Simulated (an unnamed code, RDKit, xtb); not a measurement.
# C4H11NOSi: which of the isomers drawn lies lowest?

Which of a sample of isomers of C4H11NOSi is the most stable in the gas at 298.15 K, and what are its properties? The sample is small against all isomers, and the most stable one of this formula need not be in it.

The funnel: GFN2-xTB relaxations, single points with a density functional, relaxations at B3LYP-D3(BJ)/def2-SVP, harmonic vibrations (at GFN2-xTB), and a last energy at a higher level. All values are calculated.

### 1 Drawing up candidates

Isomers were taken from a list of plausible structures; this is a sample, not all of them. That gives 14 candidates.

```csv
label,SMILES,spin
c004,C/C=N\[C@H](C)O[SiH3],singlet
c168,C=C(CO)C[SiH2]N,singlet
c249,NC[Si@@H]1CCCO1,singlet
c338,O[Si@@H]1CCCNC1,singlet
c539,C=C[Si@H](N)OCC,singlet
c634,CC(=O)CCN[SiH3],singlet
c673,OC[C@@H]1CN[SiH2]C1,singlet
c801,CCN(C)[SiH2]C=O,singlet
c860,CCC(=O)N[SiH2]C,singlet
c938,CO[C@@H]1CCN[SiH2]1,singlet
c946,C=C(O[SiH3])N(C)C,singlet
c957,CC/N=C/CO[SiH3],singlet
c966,COCC(=N)C[SiH3],singlet
c970,C=N[SiH2]OC(C)C,singlet
```

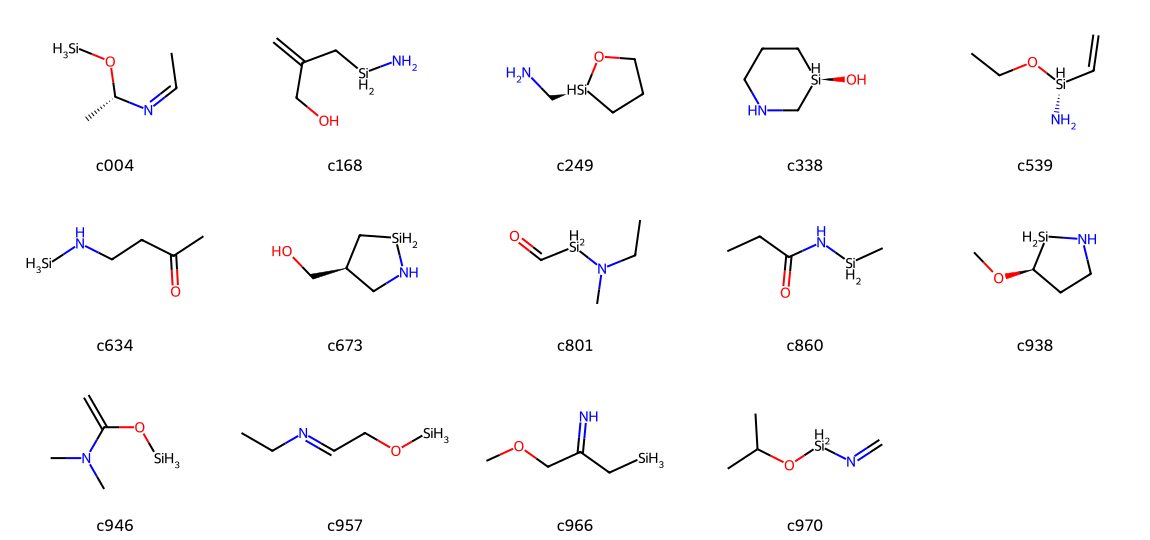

Structural formulas of the candidates.

Candidates are built by distance geometry, with a force field where one applies, in up to four conformers (letters a to d).

### 2 First filter: tight binding

All 43 starts are relaxed the same way. One of them, c338a (taken from a list of plausible isomers, embedded by distance geometry and MMFF94), in full:

Input file start.xyz:

```xyz
18
c338a
C      0.740907     0.645884    -1.578126
C      0.055279    -0.714685    -1.765173
C     -1.106327    -0.921033    -0.790295
C     -0.216054     0.214911     1.214289
N     -0.662409    -1.034297     0.601448
O      1.641274     2.520995     0.616363
Si     1.284936     0.946320     0.249869
H      0.892137     3.161074     0.451484
H      2.517095     0.108175     0.491930
H      0.052663     1.501344    -1.804988
H      1.630069     0.783405    -2.246144
H      0.792188    -1.487220    -1.689587
H     -0.304874    -0.711610    -2.812371
H     -1.568952    -1.881495    -1.062265
H     -1.823097    -0.141624    -0.900074
H      0.062138    -1.747808     0.682806
H      0.089285     0.064160     2.210784
H     -0.990072     0.938693     1.250718
```

Started as:

```sh
xtb start.xyz --gfn 2 --opt
```

Output, shortened:

```text
* xtb version 6.7.1
[...]
          :  # basis functions                  45          :
[...]
          :  # electrons                        42          :
[...]
          :  Hamiltonian                  GFN2-xTB          :
[...]
          :  net charge                          0          :
          :  unpaired electrons                  0          :
[...]
   *** convergence criteria satisfied after 13 iterations ***
[...]
   *** GEOMETRY OPTIMIZATION CONVERGED AFTER 8 ITERATIONS ***
[...]
   *** convergence criteria satisfied after 3 iterations ***
[...]
         ::                     SUMMARY                     ::
         :::::::::::::::::::::::::::::::::::::::::::::::::::::
         :: total energy             -22.926127320416 Eh    ::
         :: gradient norm              0.000478422497 Eh/a0 ::
         :: HOMO-LUMO gap              5.056137799708 eV    ::
         ::.................................................::
         :: SCC energy               -23.185786002325 Eh    ::
         :: -> isotropic ES            0.049591085900 Eh    ::
         :: -> anisotropic ES          0.004820187252 Eh    ::
         :: -> anisotropic XC          0.011330141123 Eh    ::
         :: -> dispersion             -0.012998822111 Eh    ::
         :: repulsion energy           0.259658681908 Eh    ::
         :: add. restraining           0.000000000000 Eh    ::
         :: total charge               0.000000000000 e     ::
         :::::::::::::::::::::::::::::::::::::::::::::::::::::
[...]
        21        2.0000           -0.3337920              -9.0829 (HOMO)
        22                         -0.1479824              -4.0268 (LUMO)
[...]
     #   Z          covCN         q      C6AA      α(0)
     1   6          3.699    -0.160    23.787     6.975
     2   6          3.821    -0.065    21.728     6.634
     3   6          3.742     0.007    20.540     6.466
     4   6          3.637    -0.096    22.744     6.861
     5   7          2.685    -0.270    26.979     7.714
     6   8          1.576    -0.488    22.690     6.428
     7  14          3.472     0.528   101.103    19.527
     8   1          0.809     0.306     0.702     1.316
     9   1          0.919    -0.066     4.517     3.324
    10   1          0.924     0.022     2.701     2.570
    11   1          0.924     0.018     2.764     2.600
    12   1          0.924     0.014     2.824     2.628
    13   1          0.924     0.022     2.703     2.571
    14   1          0.924     0.027     2.626     2.534
[...]
     #   Z sym  total        # sym  WBO       # sym  WBO       # sym  WBO
 ---------------------------------------------------------------------------
     1   6      3.980 --     2      1.025    11      0.983    10      0.977
                             7      0.869
     2   6      3.997 --     1      1.025     3      0.996    12      0.982
                            13      0.976
     3   6      3.988 --     5      1.026     2      0.996    15      0.974
                            14      0.973
     4   6      3.964 --     5      1.021    17      0.982    18      0.974
                             7      0.858
     5   7      3.073 --     3      1.026     4      1.021    16      0.964
     6   8      2.158 --     7      1.153     8      0.885
     7  14      3.806 --     6      1.153     9      0.879     1      0.869
                             4      0.858
     8   1      0.906 --     6      0.885
[...]
molecular dipole:
                 x           y           z       tot (Debye)
 q only:        0.014       0.365      -0.056
   full:       -0.136       0.365      -0.399       1.418
molecular quadrupole (traceless):
[...]
          | TOTAL ENERGY              -22.926127320416 Eh   |
          | GRADIENT NORM               0.000478422497 Eh/α |
          | HOMO-LUMO GAP               5.056137799708 eV   |
           -------------------------------------------------
[...]
```

### 3 Distinct minima at GFN2-xTB

43 of the 43 relaxations converged. 43 distinct structures remain, the lowest 22 here:

```csv
label,start,SMILES after,spin,energy (kcal/mol)
c970a,drawn,C=N[SiH2]OC(C)C,singlet,0.0
c004b,drawn,C/C=N\[C@H](C)O[SiH3],singlet,0.4
c004c,drawn,C/C=N\[C@H](C)O[SiH3],singlet,0.8
c004a,drawn,C/C=N\[C@H](C)O[SiH3],singlet,0.9
c970b,drawn,C=N[SiH2]OC(C)C,singlet,1.3
c946a,drawn,C=C(O[SiH3])N(C)C,singlet,1.4
c946b,drawn,C=C(O[SiH3])N(C)C,singlet,1.5
c860a,drawn,CCC(=O)N[SiH2]C,singlet,1.9
c338a,drawn,O[Si@@H]1CCCNC1,singlet,3.3
c338c,drawn,O[Si@@H]1CCCNC1,singlet,6.6
c338b,drawn,O[Si@@H]1CCCNC1,singlet,7.3
c957a,drawn,CC/N=C/CO[SiH3],singlet,8.3
c957b,drawn,CC/N=C/CO[SiH3],singlet,10.3
c249b,drawn,NC[Si@@H]1CCCO1,singlet,12.3
c249d,drawn,NC[Si@@H]1CCCO1,singlet,12.5
c249a,drawn,NC[Si@@H]1CCCO1,singlet,13.1
c249c,drawn,NC[Si@@H]1CCCO1,singlet,14.3
c539c,drawn,C=C[Si@H](N)OCC,singlet,15.4
c539d,drawn,C=C[Si@H](N)OCC,singlet,15.5
c673b,drawn,OC[C@@H]1CN[SiH2]C1,singlet,16.0
c539a,drawn,C=C[Si@H](N)OCC,singlet,16.2
c539b,drawn,C=C[Si@H](N)OCC,singlet,16.2
```

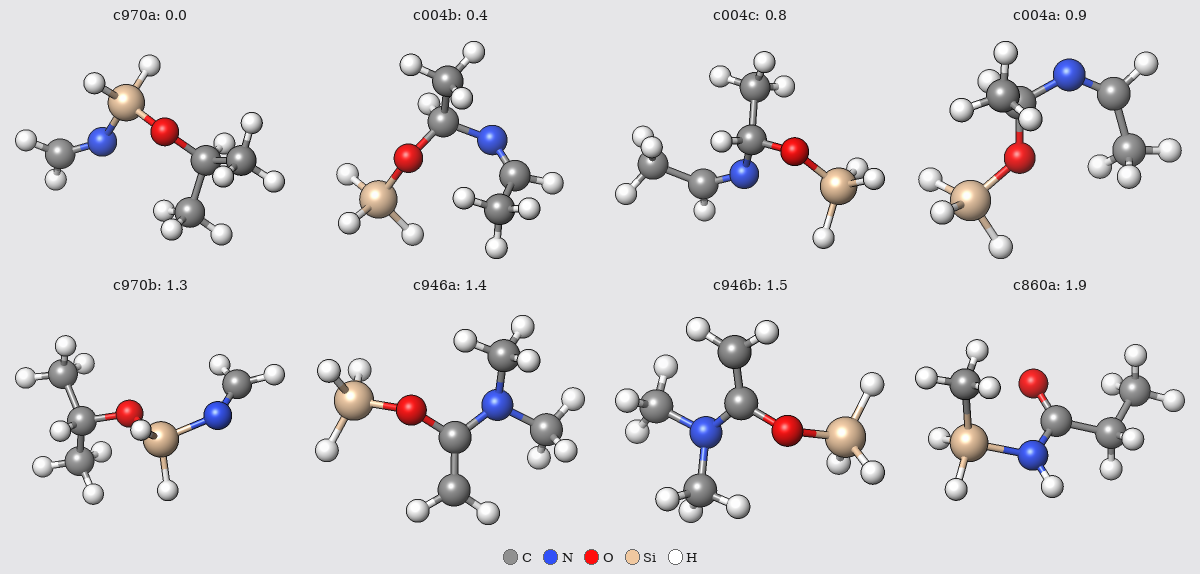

The 8 lowest minima that did not fall apart, with their GFN2-xTB energies in kcal/mol.

### 4 Second filter: single points

A choice of the minima (the low ones first, few conformers of a pattern, up to a cap) and the lowest that fell apart get a single point at r2SCAN-D4/def2-SVP on the tight-binding geometry, and one at HF/STO-3G for comparison. The lowest singlets are also tried as triplets at the same geometry (label ending in t). Within 30 kcal/mol but not screened, among others: c004a, c338b, c249a, c249c, c539a, c539b, c673d, c634d, c634c, c634b and 5 more. The first, c970a:

Input file input.yaml:

```yaml
basis:
  gaussian: {orbitals: def2-SVP}
crystal:
  periodic: [false, false, false]
  atoms:
    - {symbol: C, position_ang: [-2.673482, 1.856289, -0.408507]}
    - {symbol: C, position_ang: [1.135260, -0.559037, -0.651204]}
    - {symbol: C, position_ang: [-0.052538, -1.504556, -0.500028]}
    - {symbol: C, position_ang: [2.429705, -1.199843, -0.158246]}
    - {symbol: N, position_ang: [-1.526354, 1.519217, -0.755948]}
    - {symbol: O, position_ang: [0.916762, 0.611683, 0.095186]}
    - {symbol: Si, position_ang: [0.081130, 1.942415, -0.270283]}
    - {symbol: H, position_ang: [-3.535129, 1.431191, -0.921122]}
    - {symbol: H, position_ang: [-2.902102, 2.566353, 0.392892]}
    - {symbol: H, position_ang: [0.286232, 2.677584, 0.970180]}
    - {symbol: H, position_ang: [0.561102, 2.615550, -1.479834]}
    - {symbol: H, position_ang: [1.246215, -0.291170, -1.711403]}
    - {symbol: H, position_ang: [0.101844, -2.403538, -1.090615]}
    - {symbol: H, position_ang: [-0.957165, -1.003342, -0.834090]}
    - {symbol: H, position_ang: [-0.171917, -1.779385, 0.545422]}
    - {symbol: H, position_ang: [3.255058, -0.501424, -0.270537]}
    - {symbol: H, position_ang: [2.335297, -1.456807, 0.893808]}
    - {symbol: H, position_ang: [2.644652, -2.099322, -0.728764]}
hamiltonian: {xc: {name: r2SCAN}, dispersion: d4}
scf: {lower_state_search: off}
```

Started as:

```sh
dft run input.yaml --threads 4 --pin off --max-ram 7830MiB --events-out events.jsonl --progress --plain --runs-dir runs
```

Output, shortened:

```text
Warning: RAYON_NUM_THREADS=4 ignored (pool sized by the plan → 4); use --threads N
Functional definition: r2SCAN
  name "r2SCAN"
[...]
1781 factors; their error is unknown
[...]
mean field -15728.97826684 eV, -578.0292898218 hartree, gradient 7.1e-6 eV, S^2 0.000000; 0 other end points of the search recorded, 0 dependent functions left out
reference -15728.97828002 eV, -578.0292903065 hartree; 32, 32 occupied and 125, 125 virtual orbitals, 1781 factors
Total energy: -15729.08981871 eV, -578.0333892774 hartree
Checks for a lower state left out: stability, starts, cluster_reference, orbital_swaps, neighbouring_geometries, increment
```

Wall time 2.5 s (4 threads of Arm Neoverse V1, shared host); peak memory 0.21 GiB.

Relative energies in kcal/mol, each column from its lowest structure that stays in one piece:

```csv
label,SMILES,spin,GFN2-xTB,HF/STO-3G,r2SCAN-D4/def2-SVP
c860a,CCC(=O)N[SiH2]C,singlet,1.9,6.6,0.0
c338a,O[Si@@H]1CCCNC1,singlet,3.3,1.9,13.0
c539c,C=C[Si@H](N)OCC,singlet,15.4,31.1,14.3
c338c,O[Si@@H]1CCCNC1,singlet,6.6,5.7,14.9
c539d,C=C[Si@H](N)OCC,singlet,15.5,31.8,15.6
c249b,NC[Si@@H]1CCCO1,singlet,12.3,0.0,20.2
c249d,NC[Si@@H]1CCCO1,singlet,12.5,1.8,21.5
c970b,C=N[SiH2]OC(C)C,singlet,1.3,32.0,25.4
c970a,C=N[SiH2]OC(C)C,singlet,0.0,34.1,26.8
c673b,OC[C@@H]1CN[SiH2]C1,singlet,16.0,11.2,31.7
c004c,C/C=N\[C@H](C)O[SiH3],singlet,0.8,42.4,37.9
c004b,C/C=N\[C@H](C)O[SiH3],singlet,0.4,46.5,41.8
c946a,C=C(O[SiH3])N(C)C,singlet,1.4,53.2,45.8
c946b,C=C(O[SiH3])N(C)C,singlet,1.5,53.1,45.9
c957a,CC/N=C/CO[SiH3],singlet,8.3,49.1,47.3
c957b,CC/N=C/CO[SiH3],singlet,10.3,51.7,48.7
c539ct,C=C[Si@H](N)OCC,triplet,–,–,108.7
c860at,CCC(=O)N[SiH2]C,triplet,–,–,120.1
c338at,O[Si@@H]1CCCNC1,triplet,–,–,130.6
```

Measured from c860a, GFN2-xTB misplaces c946b by 46 kcal/mol against r2SCAN-D4/def2-SVP, so minima dropped on its energies alone could hide the lowest isomer.

### 5 Refinement at B3LYP-D3(BJ)/def2-SVP

3 candidates are relaxed at B3LYP-D3(BJ)/def2-SVP (chosen among the lowest in one piece). The first, c860a:

Input file input.yaml:

```yaml
crystal:
  periodic: [false, false, false]
  atoms:
    - {symbol: C, position_ang: [-1.122180, 1.152727, 0.175468]}
    - {symbol: C, position_ang: [0.199712, 1.149137, -0.579568]}
    - {symbol: C, position_ang: [0.940819, -0.164318, -0.413563]}
    - {symbol: C, position_ang: [3.512139, -2.055576, 0.971647]}
    - {symbol: "N", position_ang: [2.161281, -0.235613, -0.990651]}
    - {symbol: O, position_ang: [0.504307, -1.122851, 0.189201]}
    - {symbol: Si, position_ang: [3.034140, -1.757075, -0.836200]}
    - {symbol: H, position_ang: [-1.652544, 2.088537, 0.014698]}
    - {symbol: H, position_ang: [-0.945836, 1.024726, 1.240527]}
    - {symbol: H, position_ang: [-1.745135, 0.328719, -0.162115]}
    - {symbol: H, position_ang: [0.845536, 1.957319, -0.225680]}
    - {symbol: H, position_ang: [0.026898, 1.304945, -1.648471]}
    - {symbol: H, position_ang: [2.497531, 0.562353, -1.504263]}
    - {symbol: H, position_ang: [2.210491, -2.820340, -1.402501]}
    - {symbol: H, position_ang: [4.213092, -1.487779, -1.671885]}
    - {symbol: H, position_ang: [2.625501, -2.188922, 1.584415]}
    - {symbol: H, position_ang: [4.076286, -1.219945, 1.379463]}
    - {symbol: H, position_ang: [4.124054, -2.947342, 1.069710]}
basis:
  gaussian: {orbitals: def2-SVP}
scf: {lower_state_search: off}
hamiltonian: {xc: {name: B3LYP}, dispersion: d3bj}
relax: {f_tol: 0.006}
```

Started as:

```sh
dft run input.yaml --threads 4 --pin off --max-ram 7830MiB --events-out events.jsonl --progress --plain --runs-dir runs
```

Output, shortened:

```text
Warning: RAYON_NUM_THREADS=4 ignored (pool sized by the plan → 4); use --threads N
[...]
Functional definition: B3LYP
  name "B3LYP"
[...]
1739 factors; integrals over basis functions are off by at most 3.4e-4 eV
[...]
mean field -15736.03528862 eV, -578.2886305890 hartree, gradient 6.5e-6 eV, S^2 0.000000; 0 other end points of the search recorded, 0 dependent functions left out
[...]
reference -15736.03559703 eV, -578.2886419228 hartree; 32, 32 occupied and 125, 125 virtual orbitals, 1739 factors
relax step   1: F+E_penalty+E_count = -15736.74828770 eV  Δ(F+E_penalty+E_count) = +0.000e0 eV  max|allowed force component| = 7.989e-1 eV/Å  Δτ_max = 0.0000 Å  (16 SCF iters, accepted)
[...]
relax step   3: F+E_penalty+E_count = -15736.84517371 eV  Δ(F+E_penalty+E_count) = -9.163e-3 eV  max|allowed force component| = 1.028e-1 eV/Å  Δτ_max = 0.0353 Å  (19 SCF iters, accepted)
[...]
Atom 9 at    -1.821238     0.377209    -0.146989 Å, force    -0.000122    -0.000227     0.000074 eV/Å
Atom 10 at     0.819414     1.987204    -0.271193 Å, force     0.000217     0.000093     0.000113 eV/Å
Atom 11 at     0.006587     1.284818    -1.665817 Å, force    -0.000130     0.000461    -0.000103 eV/Å
Atom 12 at     2.460588     0.535574    -1.527895 Å, force     0.000652    -0.001350     0.000724 eV/Å
Atom 13 at     2.350160    -2.888420    -1.430082 Å, force    -0.000437     0.000058     0.000082 eV/Å
Atom 14 at     4.302684    -1.465996    -1.649988 Å, force     0.000300    -0.000458     0.000337 eV/Å
Atom 15 at     2.635225    -2.248539     1.546733 Å, force    -0.001562     0.000261    -0.001446 eV/Å
Atom 16 at     4.124041    -1.270333     1.389032 Å, force     0.000841    -0.001747     0.000474 eV/Å
Atom 17 at     4.165415    -3.020128     1.026713 Å, force     0.001482     0.000372     0.000900 eV/Å
Dipole moment:     0.288009     0.476001    -0.245497 e Å
Checks for a lower state left out: stability, starts, cluster_reference, orbital_swaps, neighbouring_geometries, increment
```

Run time: 28 s. Hardware: 4 threads of Arm Neoverse V1, shared host; peak memory 0.42 GiB.

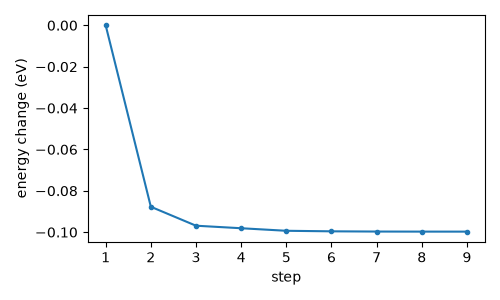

Energy along the run, all evaluated steps.

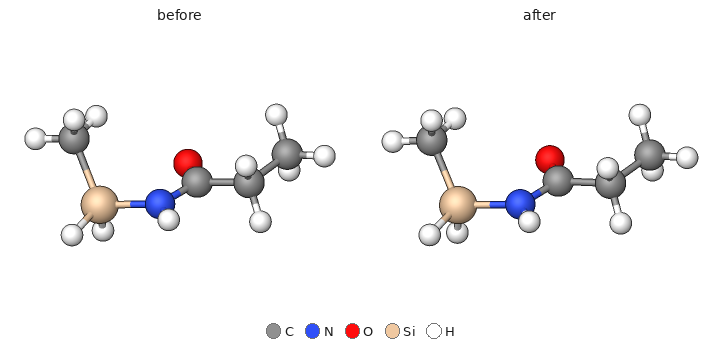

Before and after, at one scale.

After the run. Some bond lengths: C1–C2 1.523 Å, C2–C3 1.524 Å, C3–N5 1.373 Å, C3–O6 1.222 Å, C4–Si7 1.872 Å, N5–Si7 1.781 Å, C1–H8 1.100 Å, C1–H9 1.100 Å, C1–H10 1.100 Å, C2–H11 1.105 Å, C2–H12 1.105 Å, N5–H13 1.015 Å, Si7–H14 1.488 Å, Si7–H15 1.493 Å, C4–H16 1.100 Å, C4–H17 1.102 Å. Some angles: C1–C2–C3 112.9°, C2–C3–N5 116.5°, C2–C3–O6 122.8°, N5–C3–O6 120.7°, C3–N5–Si7 120.2°, C4–Si7–N5 111.9°, C1–C2–H11 111.2°, C1–C2–H12 111.1°, C3–C2–H11 108.0°, C3–C2–H12 107.7°.

### 6 The relaxed candidates

```csv
label,spin,r2SCAN-D4/def2-SVP (kcal/mol),"B3LYP-D3(BJ)/def2-SVP, relaxed (kcal/mol)",time
c860a,singlet,0.0,0.0,28 s
c539c,singlet,14.3,10.5,85 s
c338a,singlet,13.0,12.4,34 s
```

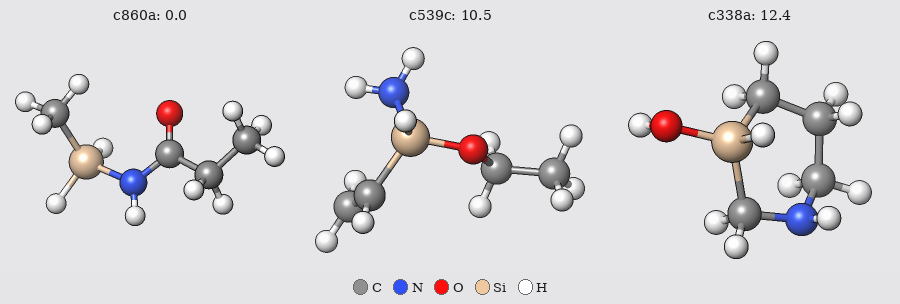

The relaxed structures, with energies at B3LYP-D3(BJ)/def2-SVP in kcal/mol.

### 7 Are they minima? Harmonic frequencies

The lowest few in one piece go on as finalists. In this search the thermal terms come from GFN2-xTB at its own nearest minimum. The first, c860a:

Input file start.xyz:

```xyz
18
c860a
C     -1.167302     1.203029     0.168444
C      0.158712     1.156814    -0.578776
C      0.914578    -0.149746    -0.366997
C      3.552535    -2.106838     0.956573
N      2.141213    -0.253037    -0.974801
O      0.469876    -1.070194     0.302024
Si     3.092514    -1.750880    -0.822850
H     -1.688838     2.154484    -0.015393
H     -1.010073     1.093681     1.251496
H     -1.821238     0.377209    -0.146989
H      0.819414     1.987204    -0.271193
H      0.006587     1.284818    -1.665817
H      2.460588     0.535574    -1.527895
H      2.350160    -2.888420    -1.430082
H      4.302684    -1.465996    -1.649988
H      2.635225    -2.248539     1.546733
H      4.124041    -1.270333     1.389032
H      4.165415    -3.020128     1.026713
```

Started as:

```sh
xtb start.xyz --gfn 2 --ohess tight
```

Output, shortened:

```text
* xtb version 6.7.1
[...]
          :  # basis functions                  45          :
[...]
          :  # electrons                        42          :
[...]
          :  Hamiltonian                  GFN2-xTB          :
[...]
          :  net charge                          0          :
          :  unpaired electrons                  0          :
[...]
   *** convergence criteria satisfied after 13 iterations ***
[...]
   *** GEOMETRY OPTIMIZATION CONVERGED AFTER 10 ITERATIONS ***
[...]
   *** convergence criteria satisfied after 3 iterations ***
[...]
         ::                     SUMMARY                     ::
         :::::::::::::::::::::::::::::::::::::::::::::::::::::
         :: total energy             -22.928396628969 Eh    ::
         :: gradient norm              0.000240853787 Eh/a0 ::
         :: HOMO-LUMO gap              4.856434400695 eV    ::
         ::.................................................::
         :: SCC energy               -23.214821036972 Eh    ::
         :: -> isotropic ES            0.056084741141 Eh    ::
         :: -> anisotropic ES          0.006160633655 Eh    ::
         :: -> anisotropic XC          0.006100969495 Eh    ::
         :: -> dispersion             -0.011544589454 Eh    ::
         :: repulsion energy           0.286424408004 Eh    ::
         :: add. restraining           0.000000000000 Eh    ::
         :: total charge              -0.000000000000 e     ::
         :::::::::::::::::::::::::::::::::::::::::::::::::::::
[...]
        21        2.0000           -0.3899053             -10.6099 (HOMO)
        22                         -0.2114347              -5.7534 (LUMO)
[...]
molecular dipole:
                 x           y           z       tot (Debye)
 q only:        0.749       0.457      -0.572
   full:        0.657       0.922      -0.495       3.141
molecular quadrupole (traceless):
[...]
          | TOTAL ENERGY              -22.928396628970 Eh   |
          | TOTAL ENTHALPY            -22.773639494958 Eh   |
          | TOTAL FREE ENERGY         -22.820639564130 Eh   |
          | GRADIENT NORM               0.000241027218 Eh/α |
[...]
```

### 8 Zero-point energy and free-energy terms

As xtb prints them, at 298.15 K, with its own treatment of low modes:

```csv
label,SMILES,spin,lowest mode (cm⁻¹),zero-point (kcal/mol),G − E (kcal/mol)
c860a,CCC(=O)N[SiH2]C,singlet,31,90.0,67.6
c539c,C=C[Si@H](N)OCC,singlet,19,90.9,68.3
c338a,O[Si@@H]1CCCNC1,singlet,90,93.7,73.4
```

[end of part 1 of 2]
